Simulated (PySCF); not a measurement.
# NMR shielding calculation of C₅H₃F₃O

C₅H₃F₃O, SMILES C#CC(=C)OC(F)(F)F, computed with GIAO PBE0/pcSseg-1 NMR shielding, non-relativistic, gas phase (PySCF 2.14.0).

Some settings of this run were made unusual or wrong on purpose. The geometry comes from this level: GFN2-xTB. Figures and captions count atoms from 1; the log counts them from 0 in places.

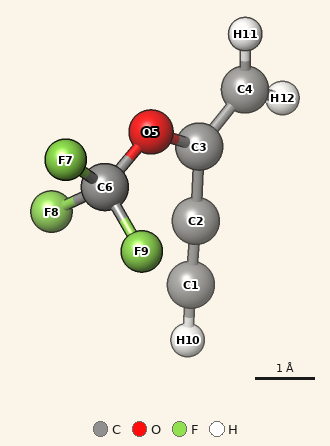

**Figure 1.** The structure as given in the input (ball-and-stick view, seen at a tilt; atoms are numbered from 1 in the order of the input). Bond lengths as drawn: C–C 1.20 to 1.41 Å, C–F 1.33 to 1.34 Å, C–H 1.05 to 1.07 Å and C–O 1.32 to 1.41 Å.

## The input
```
{"job": {"kind": "nmr", "xc": "PBE0", "basis": "pcSseg-1", "pop": false, "scf": {"level_shift": 2.0, "max_cycle": 65}}, "charge": 0, "multiplicity": 1}
C     -0.938484     0.880403    -1.938369
C     -0.708124     0.627535    -0.787492
C     -0.392672     0.293372     0.549467
C     -1.038139     0.770826     1.606669
O      0.673415    -0.604202     0.778737
C      1.338985    -1.101010    -0.242329
F      2.285921    -1.911346     0.222350
F      0.593153    -1.829631    -1.091183
F      1.958761    -0.181033    -1.002017
H     -1.162116     1.117409    -2.935822
H     -0.754178     0.482761     2.601319
H     -1.855322     1.454231     1.477420
```

The first line tells a small driver script what to run in PySCF; the rest is the geometry in Å.

Machine: 1 CPU thread, shared host.

Command:
```bash
OMP_NUM_THREADS=1 python <driver script> task.json out
```

## The program's output
```
final grid: 118176 points
cycle   1  E = -565.6763649665  dE =  2.237e+00  |g| = 1.715e+00  |ddm| = 3.177e+00
cycle   2  E = -566.2261188349  dE = -5.498e-01  |g| = 5.980e-01  |ddm| = 7.096e-01
cycle   3  E = -566.3040569258  dE = -7.794e-02  |g| = 3.422e-01  |ddm| = 3.167e-01
cycle   4  E = -566.3316312141  dE = -2.757e-02  |g| = 2.312e-01  |ddm| = 2.374e-01
cycle   5  E = -566.3445231951  dE = -1.289e-02  |g| = 1.608e-01  |ddm| = 1.812e-01
cycle   6  E = -566.3507637353  dE = -6.241e-03  |g| = 1.121e-01  |ddm| = 1.380e-01
cycle   7  E = -566.3538157375  dE = -3.052e-03  |g| = 7.968e-02  |ddm| = 1.048e-01
cycle   8  E = -566.3553550340  dE = -1.539e-03  |g| = 5.830e-02  |ddm| = 7.885e-02
cycle   9  E = -566.3561827112  dE = -8.277e-04  |g| = 4.289e-02  |ddm| = 5.909e-02
cycle  10  E = -566.3566349484  dE = -4.522e-04  |g| = 3.161e-02  |ddm| = 4.376e-02
cycle  11  E = -566.3568837063  dE = -2.488e-04  |g| = 2.353e-02  |ddm| = 3.247e-02
cycle  12  E = -566.3570233403  dE = -1.396e-04  |g| = 1.790e-02  |ddm| = 2.397e-02
cycle  13  E = -566.3571054642  dE = -8.212e-05  |g| = 1.356e-02  |ddm| = 1.795e-02
cycle  14  E = -566.3571532170  dE = -4.775e-05  |g| = 1.034e-02  |ddm| = 1.337e-02
cycle  15  E = -566.3571816156  dE = -2.840e-05  |g| = 7.963e-03  |ddm| = 9.967e-03
cycle  16  E = -566.3571984875  dE = -1.687e-05  |g| = 6.296e-03  |ddm| = 7.518e-03
cycle  17  E = -566.3572091527  dE = -1.067e-05  |g| = 4.964e-03  |ddm| = 5.692e-03
cycle  18  E = -566.3572157939  dE = -6.641e-06  |g| = 3.952e-03  |ddm| = 4.314e-03
cycle  19  E = -566.3572200347  dE = -4.241e-06  |g| = 3.173e-03  |ddm| = 3.294e-03
cycle  20  E = -566.3572227247  dE = -2.690e-06  |g| = 2.612e-03  |ddm| = 2.519e-03
cycle  21  E = -566.3572245088  dE = -1.784e-06  |g| = 2.172e-03  |ddm| = 1.931e-03
cycle  22  E = -566.3572257246  dE = -1.216e-06  |g| = 1.804e-03  |ddm| = 1.503e-03
cycle  23  E = -566.3572265307  dE = -8.061e-07  |g| = 1.532e-03  |ddm| = 1.174e-03
cycle  24  E = -566.3572270853  dE = -5.547e-07  |g| = 1.317e-03  |ddm| = 9.174e-04
cycle  25  E = -566.3572274848  dE = -3.995e-07  |g| = 1.127e-03  |ddm| = 7.343e-04
cycle  26  E = -566.3572277658  dE = -2.811e-07  |g| = 9.744e-04  |ddm| = 5.781e-04
cycle  27  E = -566.3572279660  dE = -2.001e-07  |g| = 8.549e-04  |ddm| = 4.590e-04
cycle  28  E = -566.3572281114  dE = -1.454e-07  |g| = 7.511e-04  |ddm| = 3.718e-04
cycle  29  E = -566.3572282207  dE = -1.093e-07  |g| = 6.570e-04  |ddm| = 3.065e-04
cycle  30  E = -566.3572282975  dE = -7.681e-08  |g| = 5.884e-04  |ddm| = 2.473e-04
cycle  31  E = -566.3572283549  dE = -5.741e-08  |g| = 5.295e-04  |ddm| = 2.042e-04
cycle  32  E = -566.3572284074  dE = -5.252e-08  |g| = 4.468e-04  |ddm| = 1.807e-04
cycle  33  E = -566.3572284428  dE = -3.538e-08  |g| = 3.955e-04  |ddm| = 1.421e-04
cycle  34  E = -566.3572284690  dE = -2.620e-08  |g| = 3.522e-04  |ddm| = 1.185e-04
cycle  35  E = -566.3572284887  dE = -1.969e-08  |g| = 3.158e-04  |ddm| = 1.012e-04
cycle  36  E = -566.3572285035  dE = -1.483e-08  |g| = 2.857e-04  |ddm| = 8.708e-05
cycle  37  E = -566.3572285160  dE = -1.251e-08  |g| = 2.540e-04  |ddm| = 7.397e-05
cycle  38  E = -566.3572285256  dE = -9.548e-09  |g| = 2.265e-04  |ddm| = 6.392e-05
cycle  39  E = -566.3572285336  dE = -8.079e-09  |g| = 1.992e-04  |ddm| = 5.836e-05
cycle  40  E = -566.3572285395  dE = -5.838e-09  |g| = 1.792e-04  |ddm| = 4.905e-05
cycle  41  E = -566.3572285441  dE = -4.599e-09  |g| = 1.612e-04  |ddm| = 4.259e-05
cycle  42  E = -566.3572285476  dE = -3.551e-09  |g| = 1.461e-04  |ddm| = 3.751e-05
cycle  43  E = -566.3572285506  dE = -2.928e-09  |g| = 1.317e-04  |ddm| = 3.329e-05
cycle  44  E = -566.3572285529  dE = -2.344e-09  |g| = 1.183e-04  |ddm| = 2.919e-05
cycle  45  E = -566.3572285547  dE = -1.807e-09  |g| = 1.072e-04  |ddm| = 2.591e-05
cycle  46  E = -566.3572285561  dE = -1.432e-09  |g| = 9.772e-05  |ddm| = 2.309e-05
cycle  47  E = -566.3572285573  dE = -1.177e-09  |g| = 8.852e-05  |ddm| = 2.024e-05
cycle  48  E = -566.3572285583  dE = -9.527e-10  |g| = 7.982e-05  |ddm| = 1.786e-05
cycle  49  E = -566.3572285590  dE = -7.794e-10  |g| = 7.188e-05  |ddm| = 1.580e-05
cycle  50  E = -566.3572285597  dE = -6.225e-10  |g| = 6.470e-05  |ddm| = 1.397e-05
cycle  51  E = -566.3572285602  dE = -4.961e-10  |g| = 5.822e-05  |ddm| = 1.238e-05
cycle  52  E = -566.3572285606  dE = -4.075e-10  |g| = 5.204e-05  |ddm| = 1.093e-05
cycle  53  E = -566.3572285609  dE = -3.256e-10  |g| = 4.650e-05  |ddm| = 9.741e-06
cycle  54  E = -566.3572285612  dE = -2.615e-10  |g| = 4.161e-05  |ddm| = 8.696e-06
cycle  55  E = -566.3572285614  dE = -2.105e-10  |g| = 3.721e-05  |ddm| = 7.728e-06
cycle  56  E = -566.3572285615  dE = -1.678e-10  |g| = 3.332e-05  |ddm| = 6.903e-06
cycle  57  E = -566.3572285617  dE = -1.310e-10  |g| = 2.997e-05  |ddm| = 6.175e-06
level shift removed, Fock matrix diagonalised once more
converged SCF energy = -566.3572285617

GIAO shielding tensors (ppm)
atom      isotropic    diamagn.    paramagn.     s11        s22        s33       span
  0 C       90.644     257.498    -166.854     26.118     43.702    202.111    175.993
  1 C      108.966     257.914    -148.948     12.085     15.646    299.167    287.083
  2 C       42.817     250.186    -207.369    -59.990     86.216    102.224    162.214
  3 C       70.533     254.475    -183.942    -41.060     92.227    160.432    201.492
  4 O      157.477     399.688    -242.211    130.390    167.773    174.267     43.878
  5 C       57.474     235.744    -178.269     54.511     55.370     62.541      8.030
  6 F      241.531     467.720    -226.189    178.310    190.407    355.875    177.565
  7 F      232.636     473.025    -240.389    159.127    197.553    341.228    182.101
  8 F      232.628     473.050    -240.422    159.155    197.601    341.127    181.973
  9 H       28.618      33.350      -4.732     24.511     25.071     36.271     11.760
 10 H       26.054      29.634      -3.580     22.499     24.677     30.985      8.486
 11 H       26.114      28.980      -2.866     22.979     24.824     30.540      7.561
```

## What the run reported

| quantity | value |
| --- | --- |
| outcome | converged |
| total energy | −566.357229 hartree |
| HOMO | −7.60 eV |
| LUMO | −1.40 eV |
| dipole moment | 2.54 D |
| isotropic shielding, C | 42.8 to 109.0 ppm |
| isotropic shielding, O | 157.5 ppm |
| isotropic shielding, F | 232.6 to 241.5 ppm |
| isotropic shielding, H | 26.1 to 28.6 ppm |
| wall time | 46 s |
| peak memory | 0.75 GiB |

## What went wrong

Some settings of this run were drawn to be unusual or wrong. It converged; results that depend on the unusual settings are not reference values.

Hardware used: one thread of Arm Neoverse V2. The machine was shared with other jobs.
